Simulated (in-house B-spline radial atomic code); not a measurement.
Eu³⁵⁺ (Z = 63, 28 electrons) in the configuration [Ne] 3s2 3p5 3d10 7d1 (open shells shared over both j by 2j + 1). Method: Dirac-Hartree-Fock, average of configuration, Fermi nucleus, basis-set limit; computed with an in-house B-spline radial code.

```
Z = 63
electrons = 28.0
configuration = [Ne] 3s2 3p5 3d10 7d1
hamiltonian = dirac
method = hf
spin_polarised = False
nucleus = fermi
rms_radius = 5.1115
mass_number = 153
atomic_mass = 152.921236789
speed_of_light = 137.035999084
```

Wanted: the radial probability densities P² (large components) of 7d5/2 and 3p3/2.

3p3/2: outer maximum at 0.224 bohr, ⟨r⟩ = 0.243 bohr, 1 node, eigenvalue −2909 eV; 7d5/2: outer maximum at 2.01 bohr, ⟨r⟩ = 1.81 bohr, 4 nodes, eigenvalue −388.6 eV.

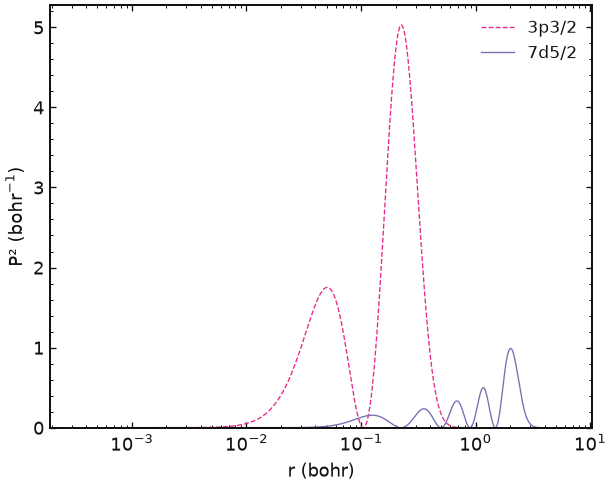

The calculation behind this took 0.64 s of wall time on one thread (processor not recorded).
